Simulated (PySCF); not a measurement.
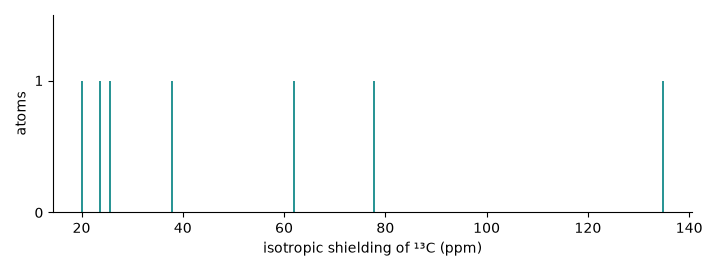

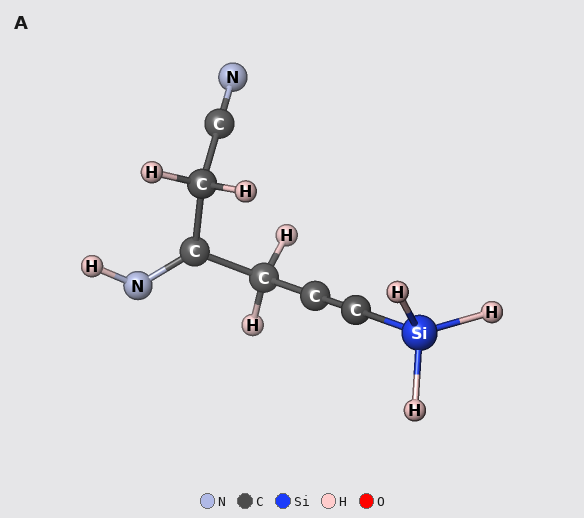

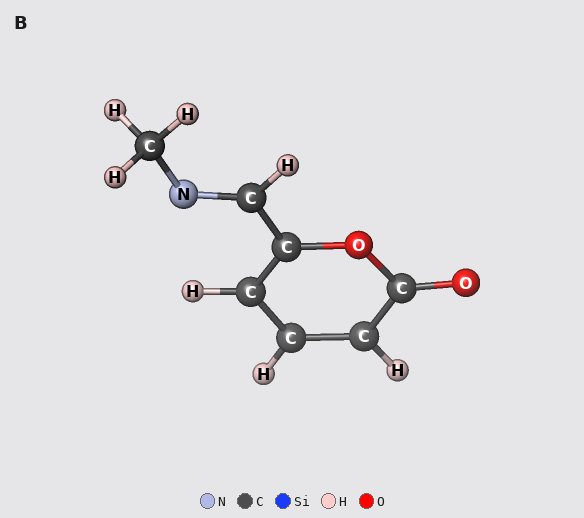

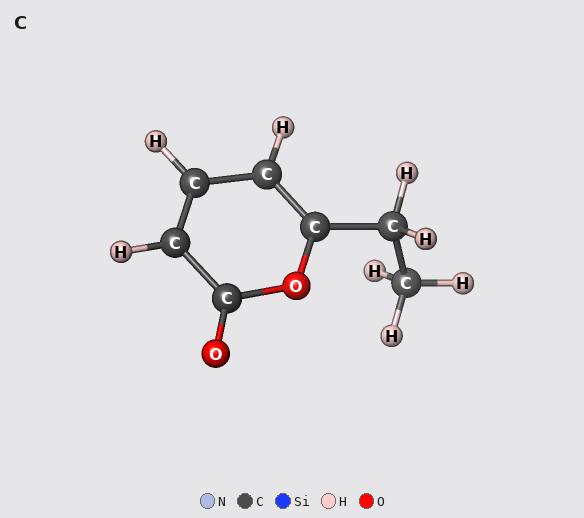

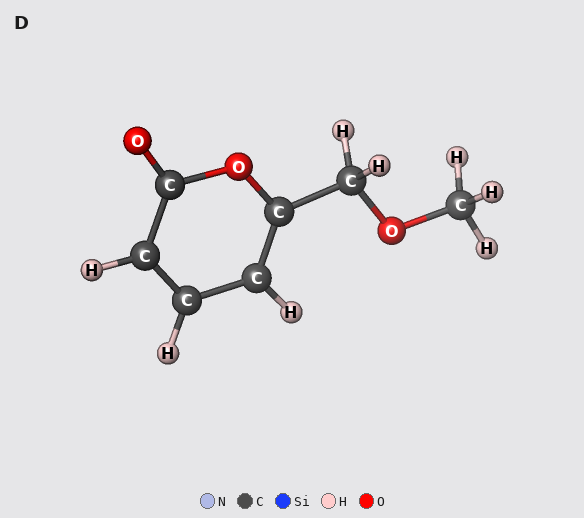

The sticks are computed shieldings of one of the molecules, for one fixed geometry (GFN2-xTB) with near-equal lines merged to their mean. Low shielding means a high chemical shift. Method: GIAO PBE0/pcSseg-1 NMR shielding, non-relativistic, gas phase (PySCF 2.14.0).

Match the spectrum to a structure.

Answer. B, `C/N=C/c1cccc(=O)o1`. Its 7 C atoms give lines at 20.1, 23.7, 25.6, 37.9, 61.9, 77.7, 134.8 ppm.

The geometry is semi-empirical. Around Si such bond lengths and angles can be off by a tenth of an ångström or more and by several degrees, and values that hang on the shape move with them.

Timing: 4 timed runs behind this (PBE0/pcSseg-1 NMR shielding; inputs of 17 to 18 atoms) took 31 to 38 s of wall time each, on one thread of Arm Neoverse V1 or Arm Neoverse V2. The hosts were shared with other jobs.
